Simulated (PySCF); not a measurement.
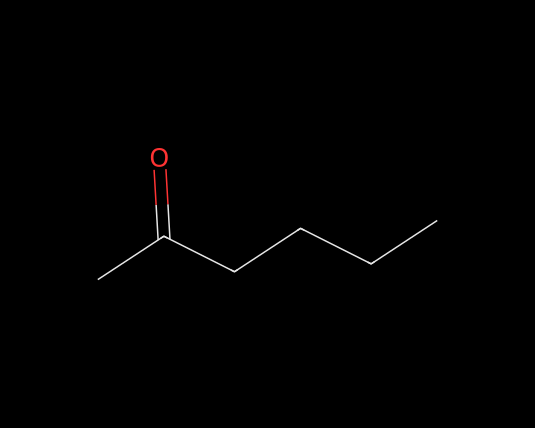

Source: calculation with PySCF.

Skeletal drawing of a molecule.

Write the SMILES.

Answer. CCCCC(C)=O

Give the formula, hydrogens included.

Answer. C6H12O.

An optimisation with PBE0-D3(BJ)/def2-SVP gave a structure of which point group?

Answer. Cs. Other conformers may differ.

The PBE0-D3(BJ)/def2-SVP geometry optimisation behind this (19 atoms in its input) took 40 s of wall time on one thread (processor not recorded).
